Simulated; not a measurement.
C$_{3}$H$_{12}$NSi···H···H$_{2}$O

```xyz
21

Si   -0.3570   -0.2206   -0.0786
H     0.9568   -0.3990    1.3897
C    -1.4136   -0.0129   -1.6543
C    -1.0451    1.1054    1.0529
C    -0.5643   -2.0429    0.3110
H     1.8923    0.8412   -0.1668
N     1.2547    0.2585   -0.9170
H     1.6929    0.2828    1.3817
O     2.5479    1.1053    1.0213
H    -1.1071   -0.6902   -2.4591
H    -2.4616   -0.2371   -1.4314
H    -1.3870    1.0092   -2.0494
H    -2.0264    1.4538    0.7205
H    -0.3693    1.9654    1.0737
H    -1.1174    0.7330    2.0762
H     0.3026   -2.6077   -0.0445
H    -1.4554   -2.4584   -0.1676
H    -0.6200   -2.2003    1.3889
H     1.1004    0.7519   -1.7902
H     1.7984   -0.5736   -1.1283
H     2.3782    1.9364    1.4715
```

A transition-state structure; geometry: PBE0-D4/def2-TZVP.

All numbers below come from an electronic-structure code, RKS PBE0-D4/def2-TZVPP.

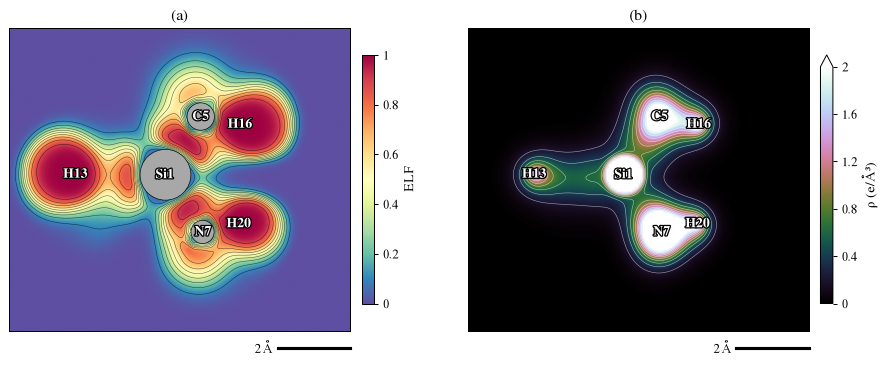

Figure 1. (a) ELF; (b) electron density on the plane of atoms Si1, C5 and H16. Grey discs cover the atomic cores in the ELF map.

> What do the fields say about this system?

The section cuts through Si, C, N and H sites. C–Si (1.87 Å): ρ at the midpoint is about 0.97 e/Å³; the ELF peaks at about 1 between the atoms; a covalent bond. Si–N (1.88 Å): ρ at the midpoint is about 0.84 e/Å³; the ELF peaks at about 0.95 between the atoms (a shared but strongly polarised pair). N–H (1.02 Å): ρ is about 2.9 e/Å³ halfway; the ELF climbs to about 1 towards the hydrogen, as it does in any bond to H; a covalent bond by its length. C–H (1.09 Å): ρ at the midpoint is about 1.9 e/Å³; the ELF climbs to about 1 towards the hydrogen; a covalent bond by its length.

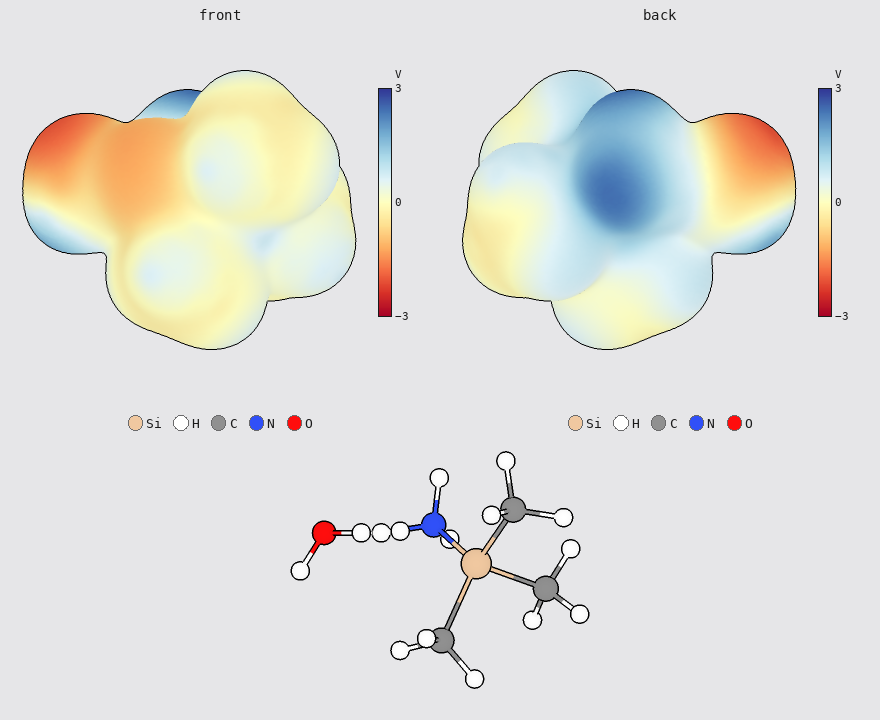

Figure 2. The molecular electrostatic potential painted on the density surface at 0.002 e/bohr³, seen from the front and from behind; the colour scale runs from red (negative) to blue (positive). The bare structure is drawn below in the same view.

> Describe the electrostatic potential map.

The most negative region (about −2.0 V) lies over O9, the most positive (about +2.4 V) over H19 and H20. O9 is a likely acceptor of a hydrogen bond.

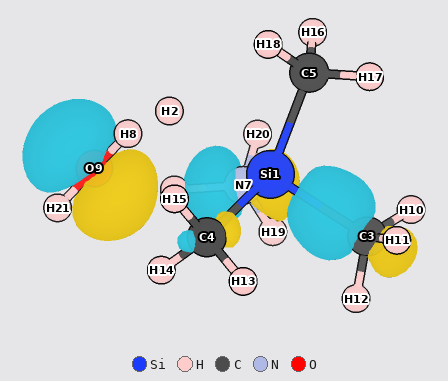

Figure 3. The HOMO−1 at ±0.15 Å⁻³ᐟ² (yellow and cyan are the two phases), seen at a tilt.

> Describe this orbital and give its energy.

Its weight (Hirshfeld) is mainly on O9 (about 50 %), N7 (about 15 %), C3 (about 10 %) and Si1 (about 5 %). Its energy is −7.82 eV.

The PBE0-D4/def2-TZVPP run behind this (21 atoms in its input) took 2.7 s of wall time on one NVIDIA H100 GPU, with 4 threads of AMD EPYC 7R13. Command: `dft run in.yaml --threads 4 --pin off --events-out ev --progress --plain --max-ram 66560MiB --backend cuda --devices 0, --max-vram 37GiB`. The host and GPU were shared, and the program was a development build.
